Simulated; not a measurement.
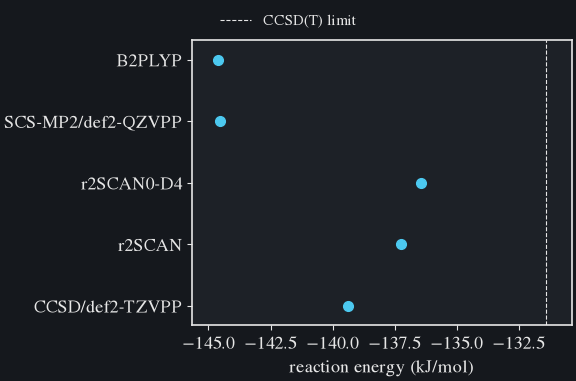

Electronic reaction energy of GaSi₂H₇O (O[SiH]([SiH3])[GaH2]) + HF (F) → Si₂H₅OF (O[SiH](F)[SiH3]) + GaH₃ ([GaH3]) (SMILES in brackets) at several levels (functionals in def2-TZVPP unless a basis is named), isolated molecules at PBE0-D4 triple-zeta geometries, minima by their frequencies, no zero-point or thermal terms. The line is frozen-core CCSD(T) at the basis limit (MP2 extrapolated from triple and quadruple zeta, plus CCSD(T) less MP2 in a smaller set). B2PLYP holds a correlation term that converges slowly with the basis, so part of the distance to the limit is basis error. No dispersion term is added to B2PLYP and r2SCAN. The distance of SCS-MP2/def2-QZVPP and CCSD/def2-TZVPP to the limit includes basis error.

Q: What do zero-point energy and temperature add?

A: Zero-point change −2.4 kJ/mol; at 298.15 K and 1 bar the CCSD(T) limit plus thermal terms gives an enthalpy of reaction of −137.8 and a free energy of −134.4 kJ/mol (harmonic PBE0-D4 modes, ideal gas).

Q: Give the values.

A:
| level | kJ/mol | less CCSD(T) limit |
| --- | --- | --- |
| B2PLYP | −144.6 | −13.2 |
| SCS-MP2/def2-QZVPP | −144.5 | −13.1 |
| r2SCAN0-D4 | −136.4 | −5.0 |
| r2SCAN | −137.2 | −5.8 |
| CCSD/def2-TZVPP | −139.4 | −8.0 |
| CCSD(T) limit | −131.4 | 0.0 |

Note: no scalar relativity up to krypton; outer-core shells are correlated without core-valence functions, which makes the correlated values less sure.
